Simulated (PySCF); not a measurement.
# C₄H₇NSi: core binding energies at several levels of theory, part 2 of 4

PySCF 2.14.0. Atoms count from 0. Earlier steps stand in the parts before.

### 5 Core holes by ΔSCF: PBE0, X2C

Job settings and geometry (Å):

```
{"job": {"kind": "xps", "xc": "PBE0"}, "charge": 0, "multiplicity": 1}
N     -2.866804    -0.293575     1.389837
C     -1.970381    -0.169329     0.666918
C     -0.811841    -0.011266    -0.204653
C     -0.032756     1.330606    -0.053108
Si     1.533682     0.349586    -0.495206
C      0.340583    -1.036330     0.018390
H     -1.171090    -0.098111    -1.243784
H     -0.402198     2.164918    -0.663641
H     -0.010406     1.645871     1.001982
H      1.853846     0.361441    -1.954237
H      2.784115     0.566699     0.290274
H      0.248909    -1.985571    -0.525610
H      0.451889    -1.256279     1.092153
```

Level: delta-SCF UKS PBE0, pcX-2 on the ionised atom, pcseg-1 elsewhere, spin-free X2C.

Output:

```text
ground state, core basis on atom 0 (N), 154 functions
  cycle   1  E = -501.02607104  |g| = 4.76e-01
  cycle   2  E = -500.87719663  |g| = 9.59e-01
  cycle   3  E = -501.07857381  |g| = 1.39e-01
  cycle   4  E = -501.08292049  |g| = 4.57e-02
  cycle   5  E = -501.08343188  |g| = 8.96e-03
  cycle   6  E = -501.08345341  |g| = 1.27e-03
  cycle   7  E = -501.08345255  |g| = 3.59e-04
  E(ground) = -501.08346999 Eh
hole in N 1s of atom 0
  cycle   1  E = -485.52482923  |g| = 1.85e+00
  cycle   2  E = -484.09872913  |g| = 2.35e+00
  cycle   3  E = -486.05514864  |g| = 5.52e-01
  cycle   4  E = -486.16821992  |g| = 3.19e-01
  cycle   5  E = -486.22135562  |g| = 1.01e-01
  cycle   6  E = -486.22525853  |g| = 2.04e-02
  cycle   7  E = -486.22546755  |g| = 1.05e-02
  cycle   8  E = -486.22554481  |g| = 3.78e-03
  cycle   9  E = -486.22556951  |g| = 1.92e-03
  cycle  10  E = -486.22558003  |g| = 8.50e-04
  cycle  11  E = -486.22558024  |g| = 2.05e-04
  E(ion) = -486.22558060 Eh   <S^2> = 0.7824   hole on atom = 1.000   binding energy = 404.304 eV
ground state, core basis on atom 1 (C), 154 functions
  cycle   1  E = -501.07549565  |g| = 6.93e-02
  cycle   2  E = -501.07401099  |g| = 9.19e-02
  cycle   3  E = -501.07550878  |g| = 3.77e-02
  cycle   4  E = -501.07581379  |g| = 2.56e-03
  cycle   5  E = -501.07581584  |g| = 2.40e-04
  E(ground) = -501.07582430 Eh
hole in C 1s of atom 1
  cycle   1  E = -489.82012282  |g| = 1.51e+00
  cycle   2  E = -486.95371026  |g| = 2.39e+00
  cycle   3  E = -490.08032096  |g| = 6.18e-01
  cycle   4  E = -490.20952997  |g| = 6.11e-01
  cycle   5  E = -490.34523494  |g| = 1.68e-01
  cycle   6  E = -490.35714758  |g| = 5.37e-02
  cycle   7  E = -490.35867633  |g| = 1.30e-02
  cycle   8  E = -490.35885169  |g| = 6.37e-03
  cycle   9  E = -490.35897199  |g| = 3.92e-03
  cycle  10  E = -490.35903508  |g| = 2.37e-03
  cycle  11  E = -490.35904251  |g| = 7.36e-04
  cycle  12  E = -490.35904355  |g| = 2.73e-04
  E(ion) = -490.35902537 Eh   <S^2> = 0.7977   hole on atom = 1.000   binding energy = 291.619 eV
ground state, core basis on atom 2 (C), 154 functions
  cycle   1  E = -501.07296159  |g| = 6.05e-02
  cycle   2  E = -501.07292594  |g| = 2.39e-02
  cycle   3  E = -501.07296391  |g| = 1.98e-02
  cycle   4  E = -501.07305952  |g| = 3.50e-03
  cycle   5  E = -501.07306280  |g| = 6.39e-04
  cycle   6  E = -501.07306199  |g| = 1.46e-04
  E(ground) = -501.07305110 Eh
hole in C 1s of atom 2
  cycle   1  E = -489.78371466  |g| = 1.53e+00
  cycle   2  E = -488.94735345  |g| = 1.96e+00
  cycle   3  E = -490.18065328  |g| = 6.22e-01
  cycle   4  E = -490.25019883  |g| = 4.73e-01
  cycle   5  E = -490.34702628  |g| = 5.04e-02
  cycle   6  E = -490.34811291  |g| = 9.75e-03
  cycle   7  E = -490.34817016  |g| = 2.49e-03
  cycle   8  E = -490.34817701  |g| = 1.03e-03
  cycle   9  E = -490.34817853  |g| = 4.62e-04
  E(ion) = -490.34819986 Eh   <S^2> = 0.7642   hole on atom = 1.000   binding energy = 291.838 eV
ground state, core basis on atom 3 (C), 154 functions
  cycle   1  E = -501.07188944  |g| = 5.96e-02
  cycle   2  E = -501.07185182  |g| = 2.22e-02
  cycle   3  E = -501.07182978  |g| = 2.45e-02
  cycle   4  E = -501.07195349  |g| = 8.60e-03
  cycle   5  E = -501.07197045  |g| = 4.57e-04
  E(ground) = -501.07183043 Eh
hole in C 1s of atom 3
  cycle   1  E = -489.83343406  |g| = 1.52e+00
  cycle   2  E = -489.28196603  |g| = 1.74e+00
  cycle   3  E = -490.35142245  |g| = 3.57e-01
  cycle   4  E = -490.34336712  |g| = 3.79e-01
  cycle   5  E = -490.40629057  |g| = 4.83e-02
  cycle   6  E = -490.40732384  |g| = 1.10e-02
  cycle   7  E = -490.40738823  |g| = 3.12e-03
  cycle   8  E = -490.40739592  |g| = 1.51e-03
  cycle   9  E = -490.40739859  |g| = 5.44e-04
  cycle  10  E = -490.40739813  |g| = 1.70e-04
  E(ion) = -490.40727348 Eh   <S^2> = 0.7646   hole on atom = 1.000   binding energy = 290.197 eV
ground state, core basis on atom 4 (Si), 165 functions
  cycle   1  E = -501.13764295  |g| = 2.08e-01
  cycle   2  E = -501.13769596  |g| = 2.78e-02
  cycle   3  E = -501.13769294  |g| = 2.26e-02
  cycle   4  E = -501.13779690  |g| = 4.53e-03
  cycle   5  E = -501.13780138  |g| = 4.92e-04
  E(ground) = -501.13789558 Eh
hole in Si 1s of atom 4
  cycle   1  E = -432.26717387  |g| = 4.39e+00
  cycle   2  E = -432.60196895  |g| = 1.94e+00
  cycle   3  E = -433.13290451  |g| = 6.23e-01
  cycle   4  E = -433.30336611  |g| = 3.09e-01
  cycle   5  E = -433.33061662  |g| = 2.07e-01
  cycle   6  E = -433.34974897  |g| = 1.74e-02
  cycle   7  E = -433.34986885  |g| = 9.41e-03
  cycle   8  E = -433.34991441  |g| = 1.26e-03
  cycle   9  E = -433.34991571  |g| = 3.55e-04
  E(ion) = -433.35002625 Eh   <S^2> = 0.7521   hole on atom = 1.000   binding energy = 1844.602 eV
hole in Si 2p of atom 4
  cycle   1  E = -496.87745375  |g| = 1.23e+00
  cycle   2  E = -496.86467004  |g| = 9.77e-01
  cycle   3  E = -497.18210590  |g| = 2.19e-01
  cycle   4  E = -497.20041470  |g| = 1.46e-01
  cycle   5  E = -497.20767493  |g| = 6.62e-02
  cycle   6  E = -497.20971681  |g| = 9.67e-03
  cycle   7  E = -497.20976713  |g| = 2.20e-03
  cycle   8  E = -497.20977015  |g| = 7.48e-04
  cycle   9  E = -497.20977080  |g| = 2.81e-04
  E(ion) = -497.20988613 Eh   <S^2> = 0.7542   hole on atom = 1.002   binding energy = 106.887 eV
  2p3/2 = 106.670 eV   2p1/2 = 107.286 eV
```

Run time: 70 s. Hardware: 1 thread of Arm Neoverse N1, shared host; peak memory 0.71 GiB.

The holes in one table. −ε is the ground-state orbital energy:

| hole | stands for | environment | ΔSCF (eV; 2p as the shell's mean) | −ε (eV) | ⟨S²⟩ |
| --- | --- | --- | --- | --- | --- |
| N1s on N0 | N0 | nitrile nitrogen | 404.30 | 391.5 | 0.782 |
| C1s on C1 | C1 | nitrile carbon | 291.62 | 279.3 | 0.798 |
| C1s on C2 | C2 | sp3 CH α to a nitrile | 291.84 | 280.2 | 0.764 |
| C1s on C3 | C3, C5 | sp3 CH2 bonded to Si | 290.20 | 278.8 | 0.765 |
| Si1s on Si4 | Si4 | silicon bonded to 2 C, 2 H, in a 4-membered ring | 1844.60 | 1807.0 | 0.752 |
| Si2p on Si4 | Si4 | silicon bonded to 2 C, 2 H, in a 4-membered ring | 106.88 | 99.9 | 0.754 |

Each hole run stands for the others of its class of like atoms.

With the spin-orbit splitting: Si4 2p3/2 106.67, 2p1/2 107.29 eV. The table gives each 2p level as the mean over the whole 2p shell (two parts 2p3/2, one part 2p1/2), which differs a little from the single hole in the log.

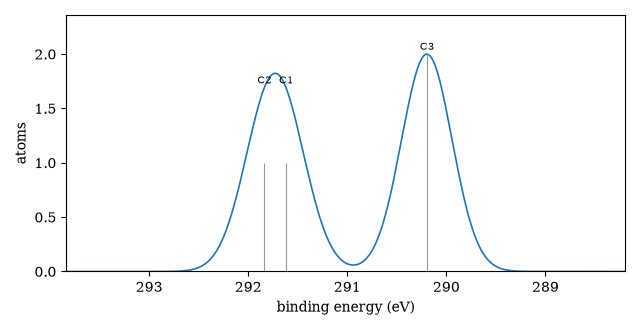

The C1s photoelectron lines, weighted by the number of atoms. Lines are broadened to a width of 0.60 eV (Gaussian).

### 6 Core-electron binding energies: PBE, X2C

Settings changed since step 5:

```diff
@@ -1,2 +1,2 @@
-{"job": {"kind": "xps", "xc": "PBE0"}, "charge": 0, "multiplicity": 1}
+{"job": {"kind": "xps", "xc": "PBE"}, "charge": 0, "multiplicity": 1}
 N     -2.866804    -0.293575     1.389837
```

Method: delta-SCF UKS PBE, pcX-2 on the ionised atom, pcseg-1 elsewhere, spin-free X2C.

Output:

```text
ground state, core basis on atom 0 (N), 154 functions
  cycle   1  E = -500.95497206  |g| = 5.76e-01
  cycle   2  E = -500.62718260  |g| = 1.29e+00
  cycle   3  E = -501.01033181  |g| = 3.62e-01
  cycle   4  E = -501.03925586  |g| = 7.64e-02
  cycle   5  E = -501.04076418  |g| = 1.98e-02
  cycle   6  E = -501.04085913  |g| = 4.77e-03
  cycle   7  E = -501.04086641  |g| = 9.74e-04
  cycle   8  E = -501.04086749  |g| = 2.93e-04
  E(ground) = -501.04086601 Eh
hole in N 1s of atom 0
  cycle   1  E = -485.49795943  |g| = 1.86e+00
  cycle   2  E = -480.37249070  |g| = 3.05e+00
  cycle   3  E = -485.34315040  |g| = 1.13e+00
  cycle   4  E = -485.94505038  |g| = 8.07e-01
  cycle   5  E = -486.10952663  |g| = 4.54e-01
  cycle   6  E = -486.19272092  |g| = 1.04e-01
  cycle   7  E = -486.19874895  |g| = 3.52e-02
  cycle   8  E = -486.19934523  |g| = 1.29e-02
  cycle   9  E = -486.19944433  |g| = 2.26e-03
  cycle  10  E = -486.19944690  |g| = 7.70e-04
  cycle  11  E = -486.19944782  |g| = 4.22e-04
  E(ion) = -486.19942137 Eh   <S^2> = 0.7715   hole on atom = 1.000   binding energy = 403.856 eV
ground state, core basis on atom 1 (C), 154 functions
  cycle   1  E = -501.03254100  |g| = 8.59e-02
  cycle   2  E = -501.02728209  |g| = 1.63e-01
  cycle   3  E = -501.03212302  |g| = 6.38e-02
  cycle   4  E = -501.03300253  |g| = 8.68e-03
  cycle   5  E = -501.03302256  |g| = 1.21e-03
  cycle   6  E = -501.03302230  |g| = 3.50e-04
  E(ground) = -501.03300762 Eh
hole in C 1s of atom 1
  cycle   1  E = -489.79353499  |g| = 1.52e+00
  cycle   2  E = -483.36233070  |g| = 3.14e+00
  cycle   3  E = -485.69065232  |g| = 1.86e+00
  cycle   4  E = -489.54970575  |g| = 1.30e+00
  cycle   5  E = -490.11547498  |g| = 5.68e-01
  cycle   6  E = -490.27624083  |g| = 3.78e-01
  cycle   7  E = -490.32926460  |g| = 1.17e-01
  cycle   8  E = -490.33414539  |g| = 6.60e-02
  cycle   9  E = -490.33609915  |g| = 3.11e-02
  cycle  10  E = -490.33651523  |g| = 1.53e-02
  cycle  11  E = -490.33661761  |g| = 3.96e-03
  cycle  12  E = -490.33662613  |g| = 5.51e-04
  cycle  13  E = -490.33662729  |g| = 2.36e-04
  E(ion) = -490.33657056 Eh   <S^2> = 0.7751   hole on atom = 1.000   binding energy = 291.065 eV
ground state, core basis on atom 2 (C), 154 functions
  cycle   1  E = -501.02956766  |g| = 7.48e-02
  cycle   2  E = -501.02935216  |g| = 3.72e-02
  cycle   3  E = -501.02931181  |g| = 3.92e-02
  cycle   4  E = -501.02966944  |g| = 1.08e-02
  cycle   5  E = -501.02969760  |g| = 1.59e-03
  cycle   6  E = -501.02969746  |g| = 4.23e-04
  E(ground) = -501.02966155 Eh
hole in C 1s of atom 2
  cycle   1  E = -489.75449895  |g| = 1.54e+00
  cycle   2  E = -487.48855973  |g| = 2.76e+00
  cycle   3  E = -489.80885277  |g| = 1.06e+00
  cycle   4  E = -490.04614193  |g| = 7.73e-01
  cycle   5  E = -490.31393647  |g| = 1.20e-01
  cycle   6  E = -490.31992045  |g| = 2.72e-02
  cycle   7  E = -490.32027485  |g| = 9.22e-03
  cycle   8  E = -490.32032390  |g| = 1.61e-03
  cycle   9  E = -490.32032515  |g| = 4.59e-04
  E(ion) = -490.32032872 Eh   <S^2> = 0.7614   hole on atom = 1.000   binding energy = 291.416 eV
ground state, core basis on atom 3 (C), 154 functions
  cycle   1  E = -501.02904027  |g| = 7.35e-02
  cycle   2  E = -501.02888832  |g| = 3.15e-02
  cycle   3  E = -501.02874092  |g| = 4.02e-02
  cycle   4  E = -501.02908591  |g| = 1.43e-02
  cycle   5  E = -501.02913102  |g| = 1.52e-03
  cycle   6  E = -501.02913222  |g| = 3.69e-04
  E(ground) = -501.02892159 Eh
hole in C 1s of atom 3
  cycle   1  E = -489.80325400  |g| = 1.53e+00
  cycle   2  E = -488.40786336  |g| = 2.26e+00
  cycle   3  E = -490.18692564  |g| = 6.47e-01
  cycle   4  E = -490.04990859  |g| = 8.31e-01
  cycle   5  E = -490.37047053  |g| = 1.27e-01
  cycle   6  E = -490.37749226  |g| = 4.02e-02
  cycle   7  E = -490.37827174  |g| = 1.07e-02
  cycle   8  E = -490.37832229  |g| = 3.51e-03
  cycle   9  E = -490.37832881  |g| = 7.00e-04
  cycle  10  E = -490.37833019  |g| = 3.47e-04
  E(ion) = -490.37813784 Eh   <S^2> = 0.7618   hole on atom = 1.000   binding energy = 289.823 eV
ground state, core basis on atom 4 (Si), 165 functions
  cycle   1  E = -501.09572958  |g| = 2.67e-01
  cycle   2  E = -501.09572826  |g| = 4.40e-02
  cycle   3  E = -501.09559783  |g| = 4.17e-02
  cycle   4  E = -501.09592166  |g| = 1.26e-02
  cycle   5  E = -501.09595726  |g| = 4.80e-03
  cycle   6  E = -501.09596229  |g| = 1.34e-03
  cycle   7  E = -501.09596258  |g| = 1.48e-04
  E(ground) = -501.09608307 Eh
hole in Si 1s of atom 4
  cycle   1  E = -432.25917302  |g| = 4.42e+00
  cycle   2  E = -430.58934843  |g| = 2.85e+00
  cycle   3  E = -423.76186025  |g| = 3.11e+00
  cycle   4  E = -433.19132107  |g| = 5.24e-01
  cycle   5  E = -433.17113886  |g| = 5.96e-01
  cycle   6  E = -433.30395897  |g| = 3.26e-01
  cycle   7  E = -433.34587407  |g| = 9.49e-02
  cycle   8  E = -433.35016677  |g| = 2.46e-02
  cycle   9  E = -433.35049669  |g| = 5.77e-03
  cycle  10  E = -433.35051168  |g| = 2.06e-03
  cycle  11  E = -433.35051337  |g| = 3.33e-04
  E(ion) = -433.35065858 Eh   <S^2> = 0.7515   hole on atom = 1.000   binding energy = 1843.447 eV
hole in Si 2p of atom 4
  cycle   1  E = -496.84523639  |g| = 1.23e+00
  cycle   2  E = -495.52805437  |g| = 1.78e+00
  cycle   3  E = -496.86156668  |g| = 7.43e-01
  cycle   4  E = -497.08850926  |g| = 4.54e-01
  cycle   5  E = -497.13568415  |g| = 3.08e-01
  cycle   6  E = -497.17963420  |g| = 3.51e-02
  cycle   7  E = -497.18019473  |g| = 1.43e-02
  cycle   8  E = -497.18030035  |g| = 3.99e-03
  cycle   9  E = -497.18030826  |g| = 1.18e-03
  cycle  10  E = -497.18030997  |g| = 4.13e-04
  E(ion) = -497.18045839 Eh   <S^2> = 0.7525   hole on atom = 1.002   binding energy = 106.550 eV
  2p3/2 = 106.327 eV   2p1/2 = 106.951 eV
```

Wall time 38 s (1 thread of Arm Neoverse N1, shared host); peak memory 0.69 GiB.

The holes in one table. −ε is the ground-state orbital energy:

| hole | stands for | environment | ΔSCF (eV; 2p as the shell's mean) | −ε (eV) | ⟨S²⟩ |
| --- | --- | --- | --- | --- | --- |
| N1s on N0 | N0 | nitrile nitrogen | 403.86 | 380.5 | 0.772 |
| C1s on C1 | C1 | nitrile carbon | 291.06 | 269.9 | 0.775 |
| C1s on C2 | C2 | sp3 CH α to a nitrile | 291.42 | 270.9 | 0.761 |
| C1s on C3 | C3, C5 | sp3 CH2 bonded to Si | 289.82 | 269.6 | 0.762 |
| Si1s on Si4 | Si4 | silicon bonded to 2 C, 2 H, in a 4-membered ring | 1843.45 | 1783.8 | 0.752 |
| Si2p on Si4 | Si4 | silicon bonded to 2 C, 2 H, in a 4-membered ring | 106.54 | 94.4 | 0.752 |

Each hole run stands for the others of its class of like atoms.

With the spin-orbit splitting: Si4 2p3/2 106.33, 2p1/2 106.95 eV. The table gives each 2p level as the mean over the whole 2p shell (two parts 2p3/2, one part 2p1/2), which differs a little from the single hole in the log.

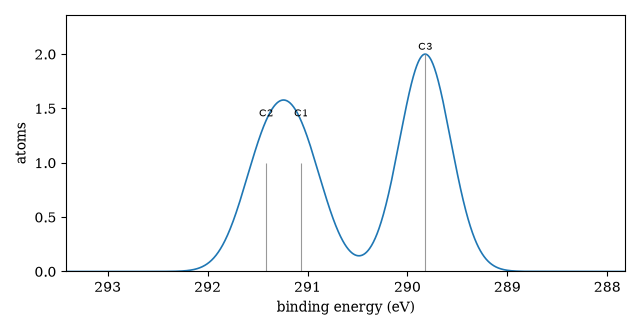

The C1s photoelectron lines, weighted by the number of atoms. Lines are broadened to a width of 0.60 eV (Gaussian).

(Part 2 of 4 ends here.)
